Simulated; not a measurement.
# Black arsenene monolayer in a perpendicular field, part 2 of 3

Aim: how the black arsenene monolayer screens a field along its normal, and what the field does to its bands. A positive field points along +c.

Plane-wave DFT, PBE-D3(BJ), built-in PAW.

So far. Step 2 (Relaxation): The lattice constant a goes from 4.750 to 4.516 Å.

## Step 3: Atoms held, field 0

A sawtooth potential applies the field, turning back in the middle of the vacuum. With the dipole correction the typed value is the field outside the slab. The induced dipole is small, so the SCF threshold is tight.

The cell differs from the one that the last finished run ended in (c 28.760 → 20.405 Å).

Input file input.yaml:

```yaml
crystal:
  lattice:
    - [4.5155377861, 0.0, 0.0]
    - [0.0, 3.6968538025, 0.0]
    - [0.0, 0.0, 20.4045284577]
  atoms:
    - { symbol: As, position: [0.0629902471, 0.0, 0.4410797429] }
    - { symbol: As, position: [0.4370882189, 0.5, 0.4410785585] }
    - { symbol: As, position: [0.9370097529, 0.0, 0.5589202571] }
    - { symbol: As, position: [0.5629117811, 0.5, 0.5589214415] }
kpoints:
  mp_grid: { grid: [10, 12, 1] }
  band_path:
    path:
      - [0, 0, 0]
      - [0.5, 0, 0]
      - [0.5, 0.5, 0]
      - [0, 0, 0]
      - [0, 0.5, 0]
      - [0.5, 0.5, 0]
    npoints: 16
hamiltonian:
  xc: pbe
  dispersion: d3bj
scf:
  occupations: { method: fermi_dirac, width: 0.05 }
  convergence: { dr2_threshold: 1.0e-10 }
efield:
  axis: 3
  dipole_correction: true
  ramp_position: 0.97
  ramp_width: 0.06
  amplitude: 0
output:
  dos: { projected: true, e_range: [-6, 5] }
  bader: true
  write_potential: true
  write_density: true
  volumetric_format: npy
  elf: true
```

Run with:

```bash
$ dft run input.yaml --threads 2 --pin off --max-ram 3072MiB --backend cpu --events-out ev --progress --plain --runs-dir out
```

Numbers of over 12 decimals in the logs are rounded to 6 here.

What it wrote:

```text
[...]
Crystal: 4 atoms, lattice volume = 340.619 Å³
Basis set: ecut = 420 eV, 6655 PW (Γ)
Bands: 36, of which v1, the nominal top of the filled ones, is band 30 counted from 1 (29 counted from 0)
Symmetry: 2 space group operations
k-points: 42 of 120 (time reversal used)
[...]
SCF iter   1: F=—  HF=-19425.391640 eV  |F-HF|=—  |Δ(HF+E_count)|=         —  Δρ=1.07e-3  dr2=4.64e-3  ethr=1.77e-3  p=-0.000 e·Å  D=-4.92e-15 V/Å  ΔV_dip=0.00 eV  dr2_dipole=1.77e-12  V_vac-E_F(+/−)=4.13/4.13 eV  ⟨swp⟩=7.0  Hψ=6363  notcnv=0
efield: sawtooth ramp at fractional position 0.9700 (set: `efield.ramp_position`, or a place that a band, a saddle search or an elastic batch's reference lends), width 0.0600; the density the first Hamiltonian is built on has a dipole p = -0.000 e·Å; the dipole correction subtracts the counter field D = -4.92e-15 V/Å, which shifts the + side's vacuum level by +0.00 eV against the − side's; the planar-averaged density in the ramp window peaks in size at 8.7e-6 e/Å³
[...]
SCF iter   2: F=—  HF=-19425.392894 eV  |F-HF|=—  |Δ(HF+E_count)|=   1.25e-3  Δρ=4.81e-4  dr2=5.66e-4  ethr=7.74e-6  p=-0.000 e·Å  D=-4.37e-7 V/Å  ΔV_dip=0.00 eV  dr2_dipole=2.72e-10  V_vac-E_F(+/−)=4.10/4.10 eV  ⟨swp⟩=2.2  Hψ=3267  notcnv=0  defer=26
[...]
SCF iter  10: F=-19425.393878 eV  HF=-19425.393878 eV  |F-HF|=9.46e-11  |Δ(HF+E_count)|=  2.91e-11  Δρ=7.32e-8  dr2=3.02e-11  ethr=1.00e-12  p=-0.000 e·Å  D=-4.42e-9 V/Å  ΔV_dip=0.00 eV  dr2_dipole=2.00e-15  V_vac-E_F(+/−)=4.05/4.05 eV  ⟨swp⟩=7.4  Hψ=4844  notcnv=0
SCF 1 converged in 10 iterations: F = -19425.393878 eV  dr2 = 3.02e-11
[...]
NSCF: frozen V_eff on 81 k-points
efield: sawtooth ramp at fractional position 0.9700 (kept from the solve that this one continues, or follows in the run), width 0.0600; the density the first Hamiltonian is built on has a dipole p = -0.000 e·Å; the dipole correction subtracts the counter field D = -4.42e-9 V/Å, which shifts the + side's vacuum level by +0.00 eV against the − side's; the planar-averaged density in the ramp window peaks in size at 3.0e-7 e/Å³
WARN: The output density's exchange-correlation potential varies sharply where the density is thin. Do not read a vacuum level from v_tot or v_xc, or from such a field of the output density. On a cell that repeats whose density bears no net charge and no dipole along the vacuum's axis use v_es (v_loc + v_h of the components); under efield.dipole_correction with no amplitude use v_es + v_field, which holds any externa [...]
SCF converged after 10 iterations
Free energy (F): -19425.393878 eV
[...]
Internal energy: -19425.393732 eV  (E = F + TS)
E sigma→0 (E₀):  -19425.393805 eV
Entropy (-TS):   -0.000146 eV (-0.037 meV/atom)
Fermi energy:    -0.337270 eV
Dipole field:    D = 0.000000 V/Å  (p = 0.000000 e·Å, saw-weighted, corrected)
Work function:   Φ+ = 4.0474 eV   Φ− = 4.0474 eV
Levels:          The Fermi level and band energies are counted from a zero that moves with the ramp; work functions are not
[...]
--- Band table (eV; the first three rows and the last of 42) ---
  k-point 0: bands = [... 26 lower, -3.7225, -2.5316, -2.0611, -0.8172, -0.0987, 1.3201, 1.8942, 2.5997, ... 2 higher]
  k-point 1: bands = [... 26 lower, -3.9294, -2.4842, -2.2764, -0.8787, -0.0329, 1.7817, 2.1771, 2.1933, ... 2 higher]
  k-point 2: bands = [... 26 lower, -4.3094, -2.6373, -2.3601, -1.0723, 0.1622, 1.3436, 2.3867, 2.8230, ... 2 higher]
  k-point 41: bands = [... 26 lower, -4.7891, -4.7885, -2.3591, -2.3581, 1.8883, 1.8894, 4.0001, 4.0004, ... 2 higher]
--- Bader charges: 4 sites ---
  site symbol  charge [e]  shift [e]
     0     As     -0.0001     0.0000
     1     As      0.0000     0.0000
     2     As      0.0000     0.0000
     3     As      0.0000     0.0000
  estimated error of the sums over rays = 2.2e-4 e
```

Elapsed: 1.9 min, on 2 threads of AMD EPYC 7R43, shared host; peak memory 0.93 GiB; 3.7 min of CPU time.

Reading the cycles: dr2 is the Hartree energy of the density residual (eV), the measure of convergence; HF is the Harris–Foulkes estimate of the energy, which meets the free energy F at convergence.

Numbers from this step:

```yaml
energy_at_zero_smearing: -19425.3938 eV
dipole_along_the_normal: 7.84e-8 e·Å
gap_along_the_path: 0.3946 eV
smallest_direct_gap_along_the_path: 0.5266 eV
ionisation_energy_upper_face: 4.203 eV
electron_affinity_upper_face: 3.809 eV
gap_the_smaller_of_path_and_mesh: 0.3946 eV
```

Running mean over a fixed 2.7 Å (it still follows the layers) of the planar mean; the ramp of the sawtooth is left out. Electron's electrostatic potential energy less the Fermi level against z:

```csv
z (Å),electron's electrostatic potential energy less the Fermi level (eV)
3,4.05
4,4.05
5,4.04
6,3.99
7,2.97
8,-0.0420
9,-2.16
10,-3.05
11,-2.71
12,-1.30
13,1.74
14,3.86
15,4.04
16,4.05
17,4.05
```

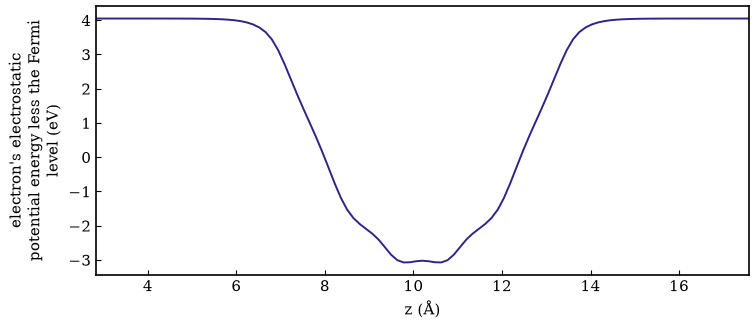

Electron's electrostatic potential energy less the Fermi level against z.

The density of states has structure finer than the step of the table below, so its rows give means over 0.5 eV, whole bins alone (the curve runs from -6 to 2.22 eV). Peaks (eV: height): -4.29: 4.32, -2.20: 4.57, -2.03: 4.68, -1.37: 3.85, 1.42: 3.81, 1.94: 4.60, 2.16: 4.77.

Table of density of states by energy, zero at the Fermi level of the run, which the smearing sets inside the gap; means over each step:

```csv
energy (eV),density of states (states/eV a cell)
-5.5,1.04
-5.0,1.84
-4.5,2.93
-4.0,2.56
-3.5,2.38
-3.0,2.47
-2.5,2.72
-2.0,3.53
-1.5,2.76
-1.0,1.29
-0.5,0.496
0.0,0.00232
0.5,0.892
1.0,2.56
1.5,2.89
```

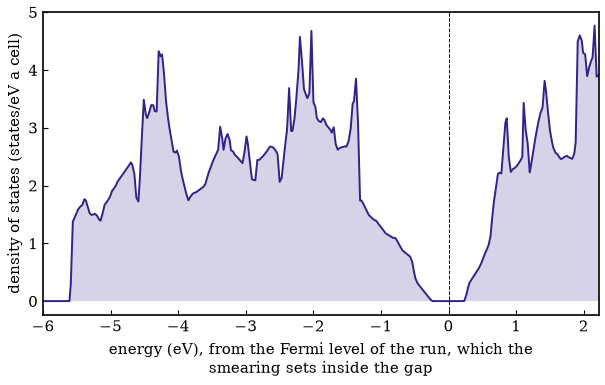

Density of states, plotted against energy.

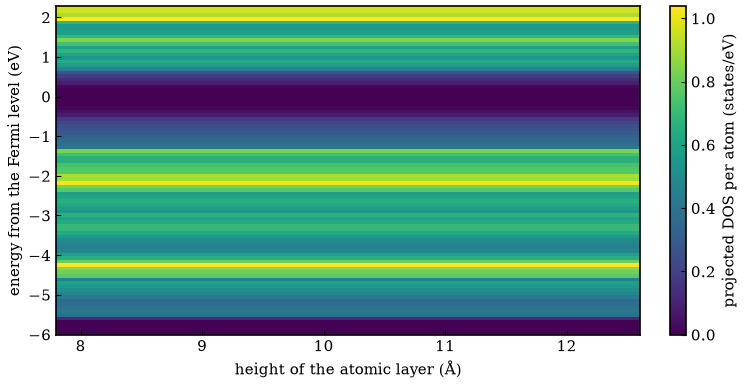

Projected DOS per atom over height of the atomic layer and energy from the Fermi level. Layers: As2 As2 from below.

Electronic bands along the path, in eV, zero at the Fermi level of the run, which the smearing sets inside the gap:

```csv
point,band 27,band 28,band 29,band 30,band 31,band 32,band 33,band 34
Γ,-3.39,-2.19,-1.72,-0.48,0.24,1.66,2.23,2.94
X,-2.25,-2.25,-1.05,-1.05,1.09,1.09,2.25,2.25
S,-4.45,-4.45,-2.02,-2.02,2.23,2.23,4.34,4.34
Γ,-3.39,-2.19,-1.72,-0.48,0.24,1.66,2.23,2.94
Y,-2.64,-2.64,-2.30,-2.30,0.79,0.79,1.17,1.17
S,-4.45,-4.45,-2.02,-2.02,2.23,2.23,4.34,4.34
```

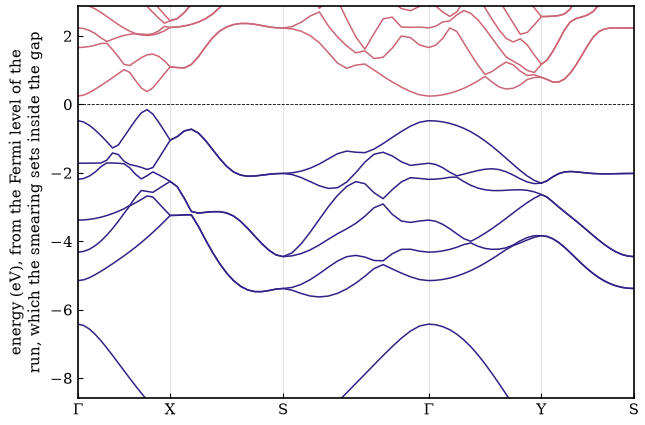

Electronic bands along the path; lines of filled and empty bands in two colours.

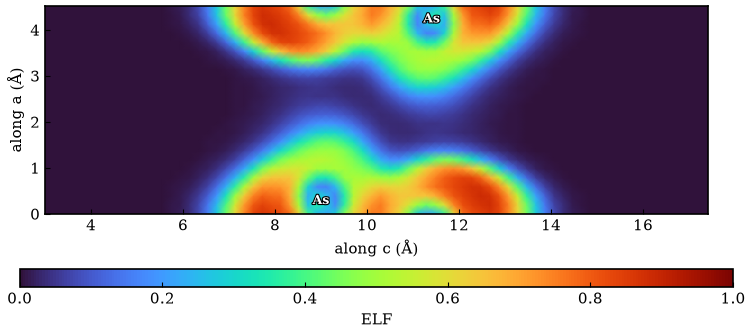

ELF in the ca plane at fractional y = 0.000, with atoms of As within 0.2 Å of it. It is the smooth field of the valence electrons, not physical close to the nuclei. The far vacuum is left out of the map.

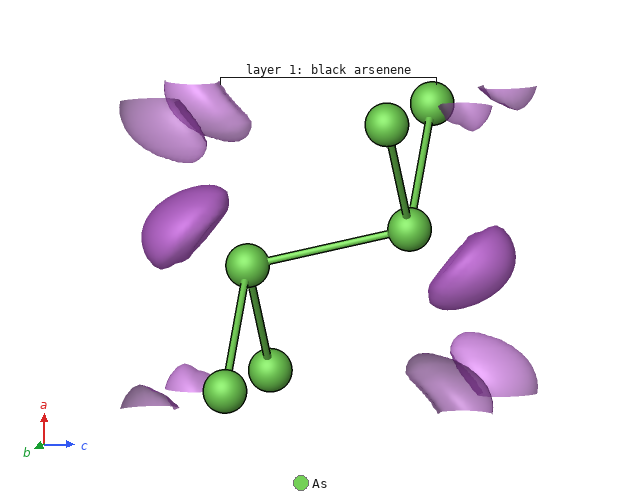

Surface of ELF = 0.8.

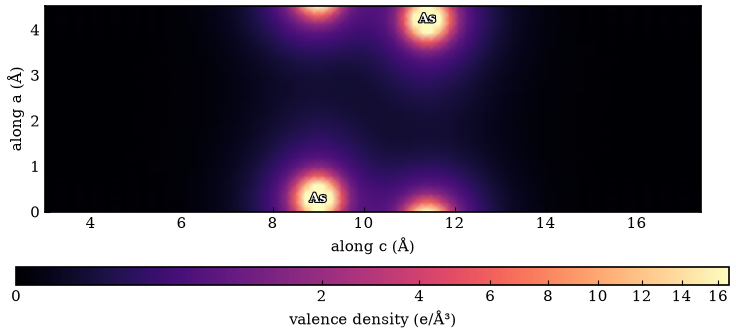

Valence density in the ca plane at fractional y = 0.000, with atoms of As within 0.2 Å of it. It is the smooth field of the valence electrons, not physical close to the nuclei. The colour scale is stretched toward low values. The far vacuum is left out of the map.

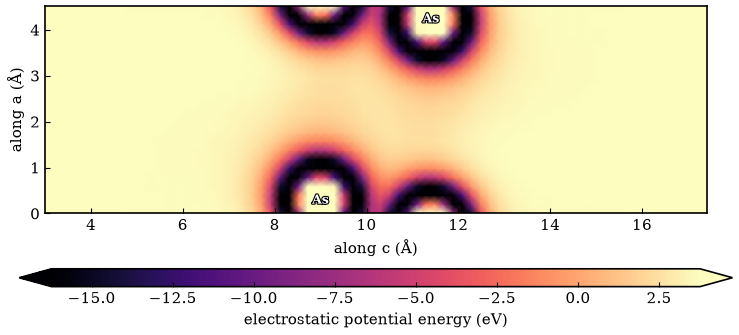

Electrostatic potential energy in the ca plane at fractional y = 0.000, with atoms of As within 0.2 Å of it. With pseudopotentials it is smooth inside the atoms' cores, unlike the true potential. The far vacuum is left out of the map.

The gap is 0.39 eV, with the valence edge 4.20 eV and the conduction edge 3.81 eV under the upper vacuum level.

## Step 4: Atoms held, field 0.1 V/Å

input.yaml, as its differences from that of step 3:

```diff
@@ -32,6 +32,4 @@
   ramp_width: 0.06
-  amplitude: 0
+  amplitude: 0.1
 output:
-  dos: { projected: true, e_range: [-6, 5] }
-  bader: true
   write_potential: true
@@ -39,2 +37 @@
   volumetric_format: npy
-  elf: true
```

What it wrote:

```text
[...]
Crystal: 4 atoms, lattice volume = 340.619 Å³
Basis set: ecut = 420 eV, 6655 PW (Γ)
Bands: 36, of which v1, the nominal top of the filled ones, is band 30 counted from 1 (29 counted from 0)
Symmetry: 2 space group operations
k-points: 42 of 120 (time reversal used)
[...]
k-point 0: bands = [... 26 lower, -3.7230, -2.5322, -2.0616, -0.8177, -0.0998, 1.3195, 1.8937, 2.5992, ... 2 higher]
  k-point 1: bands = [... 26 lower, -3.9299, -2.4847, -2.2769, -0.8792, -0.0341, 1.7811, 2.1766, 2.1927, ... 2 higher]
  k-point 2: bands = [... 26 lower, -4.3099, -2.6377, -2.3606, -1.0727, 0.1610, 1.3431, 2.3861, 2.8226, ... 2 higher]
  k-point 41: bands = [... 26 lower, -4.7896, -4.7890, -2.3596, -2.3586, 1.8876, 1.8887, 3.9995, 3.9999, ... 2 higher]
[key lines of the parts left out:]
SCF converged after 11 iterations
Free energy (F): -19425.396197 eV
Fermi energy:    -0.338100 eV
Dipole field:    D = 0.024643 V/Å  (p = 0.046388 e·Å, saw-weighted, corrected)
```

The job ended after 71 s (2 threads; peak memory 0.83 GiB; 2.1 min of CPU time).

The dipole is 0.0464 e·Å, and the gap 0.394 eV.

## Step 5: Atoms held, field -0.1 V/Å

input.yaml, as its differences from that of step 4:

```diff
@@ -32,3 +32,3 @@
   ramp_width: 0.06
-  amplitude: 0.1
+  amplitude: -0.1
 output:
```

What it wrote:

```text
[...]
Crystal: 4 atoms, lattice volume = 340.619 Å³
Basis set: ecut = 420 eV, 6655 PW (Γ)
Bands: 36, of which v1, the nominal top of the filled ones, is band 30 counted from 1 (29 counted from 0)
Symmetry: 2 space group operations
k-points: 42 of 120 (time reversal used)
[...]
k-point 0: bands = [... 26 lower, -3.7230, -2.5322, -2.0616, -0.8177, -0.0998, 1.3195, 1.8937, 2.5992, ... 2 higher]
  k-point 1: bands = [... 26 lower, -3.9299, -2.4847, -2.2769, -0.8792, -0.0341, 1.7811, 2.1766, 2.1927, ... 2 higher]
  k-point 2: bands = [... 26 lower, -4.3099, -2.6377, -2.3606, -1.0727, 0.1610, 1.3431, 2.3861, 2.8226, ... 2 higher]
  k-point 41: bands = [... 26 lower, -4.7896, -4.7890, -2.3596, -2.3586, 1.8876, 1.8887, 3.9995, 3.9999, ... 2 higher]
[key lines of the parts left out:]
SCF converged after 11 iterations
Free energy (F): -19425.396197 eV
Fermi energy:    -0.338100 eV
Dipole field:    D = -0.024643 V/Å  (p = -0.046388 e·Å, saw-weighted, corrected)
```

Elapsed: 57 s, on 2 threads; peak memory 0.84 GiB.

The dipole is -0.0464 e·Å, and the gap 0.394 eV.

## Step 6: Single point, field 0.2 V/Å

input.yaml, as its differences from that of step 5:

```diff
@@ -32,3 +32,3 @@
   ramp_width: 0.06
-  amplitude: -0.1
+  amplitude: 0.2
 output:
```

What it wrote:

```text
[...]
Crystal: 4 atoms, lattice volume = 340.619 Å³
Basis set: ecut = 420 eV, 6655 PW (Γ)
Bands: 36, of which v1, the nominal top of the filled ones, is band 30 counted from 1 (29 counted from 0)
Symmetry: 2 space group operations
k-points: 42 of 120 (time reversal used)
[...]
k-point 0: bands = [... 26 lower, -3.7245, -2.5337, -2.0630, -0.8192, -0.1034, 1.3179, 1.8923, 2.5976, ... 2 higher]
  k-point 1: bands = [... 26 lower, -3.9314, -2.4863, -2.2784, -0.8807, -0.0376, 1.7795, 2.1752, 2.1910, ... 2 higher]
  k-point 2: bands = [... 26 lower, -4.3115, -2.6392, -2.3622, -1.0742, 0.1576, 1.3415, 2.3845, 2.8211, ... 2 higher]
  k-point 41: bands = [... 26 lower, -4.7911, -4.7905, -2.3611, -2.3601, 1.8857, 1.8868, 3.9979, 3.9983, ... 2 higher]
[key lines of the parts left out:]
SCF converged after 11 iterations
Free energy (F): -19425.403156 eV
Fermi energy:    -0.340618 eV
Dipole field:    D = 0.049295 V/Å  (p = 0.092792 e·Å, saw-weighted, corrected)
```

It took 57 s on 2 threads; peak memory 0.86 GiB.

The dipole is 0.0928 e·Å, and the gap 0.392 eV.

## Step 7: Atoms held, field -0.2 V/Å

input.yaml, as its differences from that of step 6:

```diff
@@ -32,3 +32,3 @@
   ramp_width: 0.06
-  amplitude: 0.2
+  amplitude: -0.2
 output:
```

What it wrote:

```text
[...]
Crystal: 4 atoms, lattice volume = 340.619 Å³
Basis set: ecut = 420 eV, 6655 PW (Γ)
Bands: 36, of which v1, the nominal top of the filled ones, is band 30 counted from 1 (29 counted from 0)
Symmetry: 2 space group operations
k-points: 42 of 120 (time reversal used)
[...]
k-point 0: bands = [... 26 lower, -3.7245, -2.5337, -2.0630, -0.8192, -0.1034, 1.3179, 1.8923, 2.5976, ... 2 higher]
  k-point 1: bands = [... 26 lower, -3.9314, -2.4863, -2.2784, -0.8807, -0.0376, 1.7795, 2.1752, 2.1910, ... 2 higher]
  k-point 2: bands = [... 26 lower, -4.3115, -2.6392, -2.3622, -1.0742, 0.1576, 1.3415, 2.3845, 2.8211, ... 2 higher]
  k-point 41: bands = [... 26 lower, -4.7911, -4.7905, -2.3611, -2.3601, 1.8857, 1.8868, 3.9979, 3.9983, ... 2 higher]
[key lines of the parts left out:]
SCF converged after 11 iterations
Free energy (F): -19425.403156 eV
Fermi energy:    -0.340618 eV
Dipole field:    D = -0.049295 V/Å  (p = -0.092792 e·Å, saw-weighted, corrected)
```

Elapsed: 61 s, on 2 threads; peak memory 0.84 GiB; 2 min of CPU time.

The dipole is -0.0928 e·Å, and the gap 0.392 eV.

## Step 8: Atoms held, field 0.35 V/Å

input.yaml, as its differences from that of step 7:

```diff
@@ -32,4 +32,6 @@
   ramp_width: 0.06
-  amplitude: -0.2
+  amplitude: 0.35
 output:
+  dos: { projected: true, e_range: [-6, 5] }
+  bader: true
   write_potential: true
@@ -37 +39,2 @@
   volumetric_format: npy
+  elf: true
```

What it wrote:

```text
[...]
Crystal: 4 atoms, lattice volume = 340.619 Å³
Basis set: ecut = 420 eV, 6655 PW (Γ)
Bands: 36, of which v1, the nominal top of the filled ones, is band 30 counted from 1 (29 counted from 0)
Symmetry: 2 space group operations
k-points: 42 of 120 (time reversal used)
[...]
k-point 2: bands = [... 26 lower, -4.3158, -2.6433, -2.3665, -1.0784, 0.1477, 1.3369, 2.3800, 2.5982, ... 2 higher]
  k-point 41: bands = [... 26 lower, -4.7951, -4.7945, -2.3653, -2.3643, 1.8804, 1.8815, 3.9934, 3.9938, ... 2 higher]
--- Bader charges: 4 sites ---
  site symbol  charge [e]  shift [e]
     0     As     -0.0189     0.0000
     1     As     -0.0188     0.0000
     2     As      0.0188     0.0000
     3     As      0.0189     0.0000
  estimated error of the sums over rays = 3.3e-4 e
[key lines of the parts left out:]
SCF converged after 11 iterations
Free energy (F): -19425.422299 eV
Fermi energy:    -0.347698 eV
Dipole field:    D = 0.086311 V/Å  (p = 0.162469 e·Å, saw-weighted, corrected)
```

It took 1.9 min on 2 threads; peak memory 0.94 GiB.

The dipole is 0.162 e·Å, and the gap 0.386 eV.

[end of part 2 of 3]

[Logs are printed without paths, hosts, clocks, repeated set-up lines and the standing remarks that a program may print on its own settings, such as how far it seeks lower states.]

[Hosts, paths, dates, database ids (printed as entryN), source tags and the programs' standing remarks are cut or masked in the printed files.]

[Maps of the electrostatic potential energy from the program leave out the sawtooth potential of an applied field or a dipole correction, so their vacuum need not be flat; planar profiles and work functions include it.]
